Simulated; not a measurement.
# Density of states of amorphous 42Ga₂O₃-58Al₂O₃ (mol %)

Amorphous 42Ga₂O₃-58Al₂O₃ (mol %). The cell has 95 atoms. It was melted and quenched with a classical force field, with Fe in place of Ga, then relaxed with the functional used here. Computed with PBE (a plane-wave cutoff of 420 eV and the Γ point alone). The curves show what each element contributes.

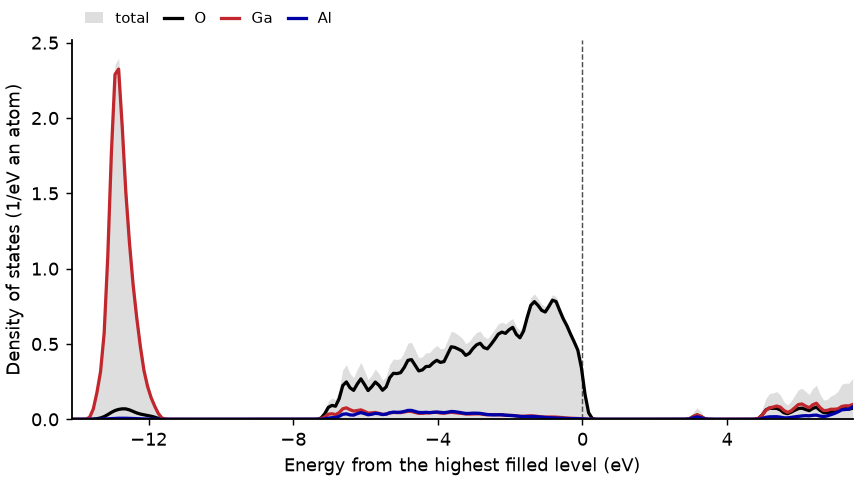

Filled and empty levels are 3.2 eV apart. Only the Γ point was run; other k-points may narrow this a little. The uppermost 1.5 eV of filled states are almost all O p. From −13.6 to −11.6 eV lie the Ga d states, 10 electrons an atom; PBE puts them too high, by one to three eV. The lone peak at 3.2 eV is a single level: the Γ point catches only the bottom of that band, and more k-points would fill the empty stretch above it. PBE as a rule gives too small a gap. Another cell of the same composition would give somewhat different levels, above all at the edges of the gap, where single levels can stand apart from the rest.

Measured cost: 11 s on 4 threads of Intel Xeon Platinum 8559C (Emerald Rapids), shared host (SCF and DOS, PBE, Al22Ga16O57, 95 atoms, k-mesh 1×1×1, cutoff 420 eV).
